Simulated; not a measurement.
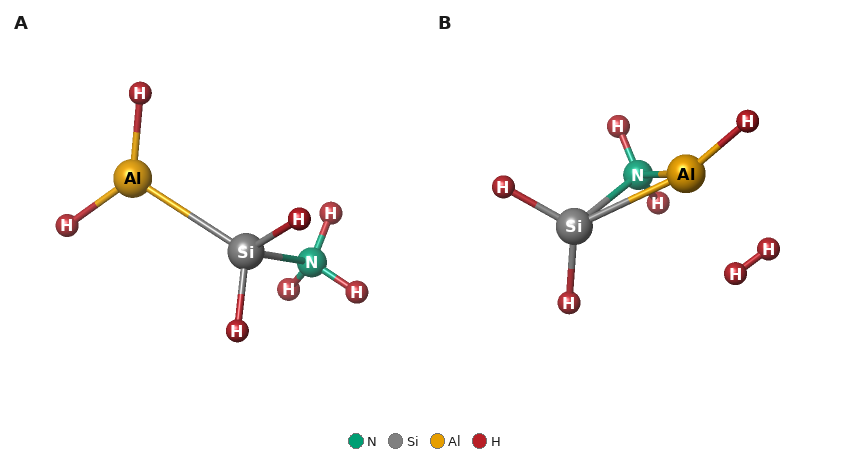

2 stationary structures of one formula. Charge +1, singlet. Geometries: PBE0-D4/def2-TZVP. Electronic energies: RHF-CCSD(T) (frozen core)/def2-TZVPP, without zero-point energy. No frequency run is at hand to confirm each as a minimum. Each is one conformer, not always the lowest.

Which structure is the most stable?

A is lowest; B lies 0.705 eV above it.

Give E(B) − E(A) in eV at these levels too: PBE-D4/def2-TZVPP; PBE0-D4/def2-TZVPP; B3LYP-D4/def2-TZVPP; PBE0-D4/def2-TZVP; r2SCAN-D4/def2-TZVPP; RHF-CCSD(T) (frozen core)/def2-TZVPP; ωB97M-V/def2-TZVPP.

```
                               level  E(B) − E(A) (eV)
                   PBE-D4/def2-TZVPP            +0.555
                  PBE0-D4/def2-TZVPP            +0.654
                 B3LYP-D4/def2-TZVPP            +0.672
                   PBE0-D4/def2-TZVP            +0.648
                r2SCAN-D4/def2-TZVPP            +0.551
RHF-CCSD(T) (frozen core)/def2-TZVPP            +0.705
                  ωB97M-V/def2-TZVPP            +0.626
```

Time and hardware: 14 timed runs behind this (inputs of 10 atoms) took 2.1 to 48 s of wall time each (median 4.7 s), on 2 threads of Arm Neoverse V2. Among them: PBE-D4/def2-TZVPP (2 runs), 2.1 to 2.2 s each; CCSD(T)/def2-TZVPP (2 runs), 48 s each. Each time covers all that its run computed. The hosts were shared, and the program was a development build.
